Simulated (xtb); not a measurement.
# GFN1-xTB run of C2H6B (SMILES C[B]C)

Aim: the vertical doublet–quartet gap of C2H6B at GFN1-xTB, from 2 runs. 

The calculation is run with xtb 6.7.1 later snapshot.

9 further runs of the same task are left out: 9 set aside as unsound or not needed.

### Step 1. Starting point

C2H6B: 9 atoms, total charge 0, spin state doublet. SMILES: `C[B]C`. The coordinates come from a GFN2-xTB relaxation.

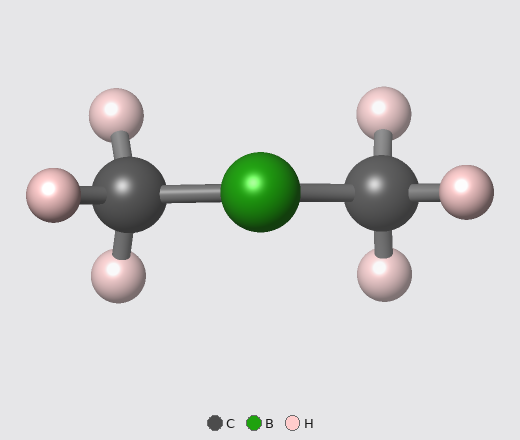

The structure, seen from a chosen angle (carbon dark grey, boron green, hydrogen pink).

### Step 2. Energy and gradient at GFN1-xTB

File .CHRG:

```
0
```

File .UHF:

```
1
```

File struc.xyz:

```xyz
9
C2H6B
C     -0.639100     0.927520    -0.802530
B      0.671060     0.177120    -0.392560
C      0.747070    -0.900120     0.737780
H     -1.408140     0.210700    -1.100080
H     -0.541490     1.644980    -1.617440
H     -1.040200     1.471770     0.055380
H      0.051490    -1.716520     0.528240
H      1.725630    -1.350740     0.901900
H      0.433690    -0.464720     1.689310
```

Started as:

```bash
xtb struc.xyz --gfn 1 --grad --parallel 1 > out.txt
```

Log:

```text
* xtb version 6.7.1
[...]
          :  # basis functions                  24          :
[...]
          :  # electrons                        17          :
[...]
          :  Hamiltonian                  GFN1-xTB          :
[...]
          :  net charge                          0          :
          :  unpaired electrons                  1          :
[...]
   *** convergence criteria satisfied after 9 iterations ***
[...]
         ::                     SUMMARY                     ::
         :::::::::::::::::::::::::::::::::::::::::::::::::::::
         :: total energy              -8.793131711010 Eh    ::
         :: gradient norm              0.015024895929 Eh/a0 ::
         :: HOMO-LUMO gap              1.442822559680 eV    ::
         ::.................................................::
         :: SCC energy                -8.921947520541 Eh    ::
         :: -> electrostatic           0.000750443924 Eh    ::
         :: repulsion energy           0.130796113476 Eh    ::
         :: dispersion energy         -0.001980303945 Eh    ::
         :: halogen bond corr.         0.000000000000 Eh    ::
         :: add. restraining           0.000000000000 Eh    ::
         :: total charge               0.000000000000 e     ::
         :::::::::::::::::::::::::::::::::::::::::::::::::::::
[...]
         9        1.0000           -0.3046782              -8.2907 (HOMO)
        10                         -0.2516555              -6.8479 (LUMO)
[...]
     #   Z sym  total        # sym  WBO       # sym  WBO       # sym  WBO
 ---------------------------------------------------------------------------
     1   6      3.977 --     2      1.066     5      0.978     4      0.952
                             6      0.951
     2   5      2.357 --     3      1.066     1      1.066
     3   6      3.977 --     2      1.066     8      0.978     7      0.952
                             9      0.951
     4   1      1.004 --     1      0.952
     5   1      1.025 --     1      0.978
     6   1      1.004 --     1      0.951
     7   1      1.004 --     3      0.952
     8   1      1.025 --     3      0.978
     9   1      1.004 --     3      0.951
 ---------------------------------------------------------------------------
[...]
          | TOTAL ENERGY               -8.793131711010 Eh   |
          | GRADIENT NORM               0.015024895929 Eh/α |
          | HOMO-LUMO GAP               1.442822559680 eV   |
           -------------------------------------------------
[...]
```

Standard error:

```text
normal termination of xtb
```

Wall time 0.018 s (1 thread of Arm Neoverse V2, shared host).

### Step 3. The quartet, same level

File struc.tmol:

```
$coord
     -1.207723966248      1.752758775113     -1.516561906796  c
      1.268119613191      0.334708291194     -0.741830887483  b
      1.411757695924     -1.700980279298      1.394202140226  c
     -2.660998945131      0.398165294459     -2.078849915178  h
     -1.023267799224      3.108561680487     -3.056518623015  h
     -1.965693114836      2.781242218440      0.104653032782  h
      0.097301998157     -3.243752687443      0.998228928072  h
      3.260968092438     -2.552528665577      1.704343991800  h
      0.819555322989     -0.878193524636      3.192333239592  h
$end
```

Started as:

```bash
xtb struc.tmol --uhf 3 --json --grad --gfn 1 > xtb.out 2> xtb.err
```

Log:

```text
* xtb version 6.7.1
[...]
          :  # basis functions                  24          :
[...]
          :  # electrons                        17          :
[...]
          :  Hamiltonian                  GFN1-xTB          :
[...]
          :  net charge                          0          :
          :  unpaired electrons                  3          :
[...]
   *** convergence criteria satisfied after 9 iterations ***
[...]
         ::                     SUMMARY                     ::
         :::::::::::::::::::::::::::::::::::::::::::::::::::::
         :: total energy              -8.576257096256 Eh    ::
         :: gradient norm              0.107242530795 Eh/a0 ::
         :: HOMO-LUMO gap              2.597053298496 eV    ::
         ::.................................................::
         :: SCC energy                -8.705072905783 Eh    ::
         :: -> electrostatic           0.005647919307 Eh    ::
         :: repulsion energy           0.130796113472 Eh    ::
         :: dispersion energy         -0.001980303945 Eh    ::
         :: halogen bond corr.         0.000000000000 Eh    ::
         :: add. restraining           0.000000000000 Eh    ::
         :: total charge               0.000000000000 e     ::
         :::::::::::::::::::::::::::::::::::::::::::::::::::::
[...]
        10        1.0000           -0.2315766              -6.3015 (HOMO)
        11                         -0.1361366              -3.7045 (LUMO)
[...]
     #   Z sym  total        # sym  WBO       # sym  WBO       # sym  WBO
 ---------------------------------------------------------------------------
     1   6      3.833 --     4      0.964     6      0.964     5      0.949
                             2      0.808     3      0.128
     2   5      1.925 --     3      0.809     1      0.808
     3   6      3.834 --     7      0.964     9      0.964     8      0.949
                             2      0.809     1      0.128
     4   1      1.026 --     1      0.964
     5   1      1.032 --     1      0.949
     6   1      1.027 --     1      0.964
     7   1      1.026 --     3      0.964
     8   1      1.032 --     3      0.949
     9   1      1.027 --     3      0.964
 ---------------------------------------------------------------------------
[...]
          | TOTAL ENERGY               -8.576257096256 Eh   |
          | GRADIENT NORM               0.107242530795 Eh/α |
          | HOMO-LUMO GAP               2.597053298496 eV   |
           -------------------------------------------------
[...]
```

Standard error:

```text
normal termination of xtb
```

It took 0.018 s on 1 thread of Arm Neoverse V2, shared host.

### Step 4. What came out

At GFN1-xTB:

| quantity | value |
| --- | --- |
| doublet: total energy | -8.79313 Eh |
| doublet: dipole moment | 1.10 D |
| doublet: HOMO energy (partly filled) | -8.29 eV |
| doublet: LUMO energy | -6.85 eV |
| doublet: dispersion energy | -5.20 kJ/mol |
| doublet: largest force on an atom | 0.440 eV/Å |
| quartet: total energy | -8.57626 Eh |
| quartet: dipole moment | 2.11 D |
| quartet: HOMO energy (partly filled) | -6.30 eV |
| quartet: LUMO energy | -3.70 eV |
| quartet: dispersion energy | -5.20 kJ/mol |
| quartet: largest force on an atom | 3.860 eV/Å |
| vertical energy of the quartet above the doublet | 5.901 eV |

In words: The method runs without spin polarisation, so open shells lack the exchange term that lowers high spin: such gaps come out too high and can have the wrong sign. The largest force (doublet) is 0.44 eV/Å: the shape isn't a stationary point for this species at this level. At this shape the quartet lies 5.90 eV (569 kJ/mol) above the doublet. Mulliken charges (quartet) run from -0.25 on B2 to +0.05 on H8.
